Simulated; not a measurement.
# Run report: SnNH₃Cl, single-point calculation

- system: SnNH₃Cl, multiplicity 2
- method: HF/def2-TZVP, UHF, core potentials def2-TZVP

The geometry was optimised with B3LYP/def2-SVP.

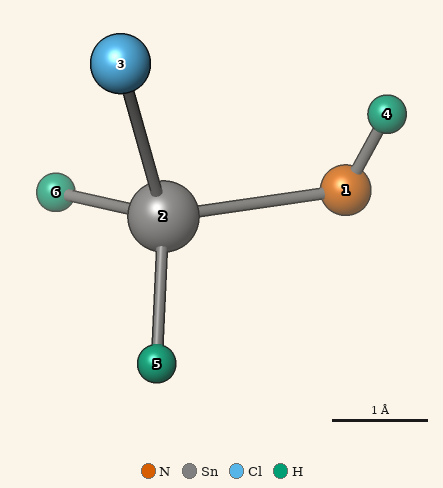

Fig. 1: The structure as given in the input (ball-and-stick view, seen at a tilt; atoms are numbered from 1 in the order of the input). Sticks mark near contacts.

Input:
```yaml
crystal:
  periodic: [false, false, false]
  atoms:
    - {symbol: "N", position_ang: [-0.727028, 0.439139, -1.122554]}
    - {symbol: Sn, position_ang: [0.647474, 0.124615, 0.414348]}
    - {symbol: Cl, position_ang: [0.784048, -2.195272, 0.945146]}
    - {symbol: H, position_ang: [-1.123058, -0.478606, -1.396622]}
    - {symbol: H, position_ang: [0.088305, 0.939469, 1.815143]}
    - {symbol: H, position_ang: [2.194959, 0.617255, -0.134660]}
basis:
  gaussian: {orbitals: def2-TZVP}
magnetization: {spin_polarized: true, initial_magnetization: 1}
hamiltonian: {xc: hf}
```

Hardware: 1 thread of Arm Neoverse V1, 112 GiB of memory available, shared host.

Launch command:
```bash
dft run input.yaml --threads 1 --pin off --max-ram 3480MiB --events-out events.jsonl --progress --plain --runs-dir runs
```

Output:
```
Functional definition: HF
  name "HF"
  exchange = exact_x
  correlation = 0
1164 factors; their error is unknown
mean field evaluation 1: about -19834.2639 eV, gradient 2.4e1 eV
mean field evaluation 2: about -19837.0587 eV, gradient 1.7e1 eV
mean field evaluation 4: about -19838.5773 eV, gradient 1.1e0 eV
mean field evaluation 8: about -19838.5944 eV, gradient 1.4e-1 eV
mean field evaluation 16: about -19834.7346 eV, gradient 2.4e1 eV
mean field evaluation 32: about -19837.7148 eV, gradient 6.1e-1 eV
mean field evaluation 64: about -19837.4546 eV, gradient 3.0e0 eV
mean field evaluation 96: about -19833.3259 eV, gradient 1.5e0 eV
mean field -19839.06045955 eV, -729.0720244904 hartree, gradient 3.4e-5 eV, S^2 0.765493; 1 other end points of the search recorded, 0 dependent functions left out
reference -19839.06045955 eV, -729.0720244904 hartree; 25, 24 occupied and 111, 112 virtual orbitals, 1164 factors
Total energy: -19839.06045955 eV, -729.0720244904 hartree
```

Results in brief:

| quantity | value |
| --- | --- |
| outcome | converged |
| total energy | −729.072024 hartree |
| basis functions | 136 |
| ⟨S²⟩ | 0.765 |
| SCF solution under orbital rotations | stable |
| wall time | 21 s |
| peak memory | 0.45 GiB |
